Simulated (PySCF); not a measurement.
## GaNH4O: polarizability calculation

- system: GaNH4O, SMILES [NH2][GaH][OH]
- method: PBE/pc-1, RKS (PySCF 2.14.0)

The run did not end well. The geometry comes from this level: PBE0-D4/def2-TZVP.

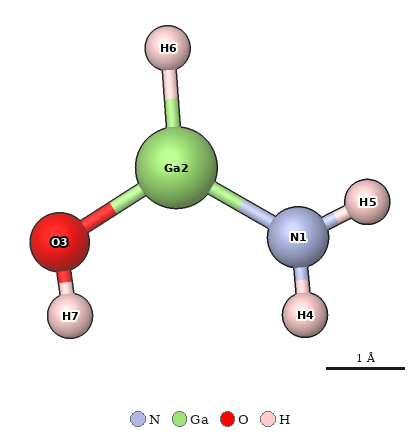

*The structure (ball-and-stick view, seen on its broad side; atoms are numbered from 1 in the order of the input). Sticks mark near contacts.*

Bond lengths as drawn: Ga–H 1.55 Å, Ga–N 1.81 Å, Ga–O 1.79 Å, H–N 1.01 Å and H–O 0.96 Å.

Input file (calc.py):
```python
# [NH2][GaH][OH]
import numpy
from pyscf import gto, dft
from pyscf.prop.polarizability import rks

molecule = gto.M(
    atom='input.xyz',
    charge=0,
    verbose=3,
    basis='pc-1',
    max_memory=1860,
)

mf = dft.RKS(molecule, xc='pbe')
mf.conv_tol = 1e-10
mf.grids.level = 4
mf.kernel()
if not mf.converged:
    mf = mf.newton().run(mf.mo_coeff, mf.mo_occ)

etot = mf.e_tot
print('E = %.10f Eh' % etot)
pol = rks.Polarizability(mf)
alpha = pol.polarizability()
print('isotropic polarizability %.4f bohr^3' % (numpy.trace(alpha) / 3))
alpha_w = pol.polarizability_with_freq(freq=0.0774)
```

File input.xyz:
```
7
GaH4NO
N     -1.169100     0.089600    -0.272700
Ga     0.386800    -0.009600     0.652700
O      1.898500    -0.208700    -0.282300
H     -1.247100     0.041200    -1.273700
H     -2.065600     0.201700     0.168100
H      0.481300     0.067600     2.194500
H      1.776500    -0.249900    -1.232400
```

Run as:
```bash
OMP_NUM_THREADS=1 python calc.py
```

The program's output:
```
converged SCF energy = -2056.74301996441
E = -2056.7430199644 Eh
isotropic polarizability 35.9869 bohr^3
```

Outcome:

| quantity | value |
| --- | --- |
| outcome | stopped at the time limit |
| basis functions | 75 |
| hardware | 1 thread of Arm Neoverse V1, 24 GiB of memory available, shared host |
| wall time | 7.2 min |
| peak memory | 0.42 GiB |

The run was cut off by its time limit, so the output is incomplete.
